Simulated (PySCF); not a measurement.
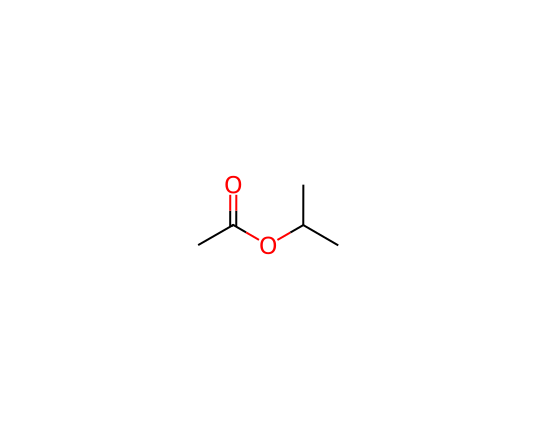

Figure made from data computed with PySCF.

2D structure.

Write the SMILES.

Answer. CC(=O)OC(C)C

Give the formula, hydrogens included.

Answer. C5H10O2.

An optimisation with PBE0-D3(BJ)/def2-SVP gave a structure of which point group?

Answer. C1. Other conformers may differ.

Time and hardware: the PBE0-D3(BJ)/def2-SVP geometry optimisation behind this (17 atoms in its input) took 39 s on one thread (processor not recorded).
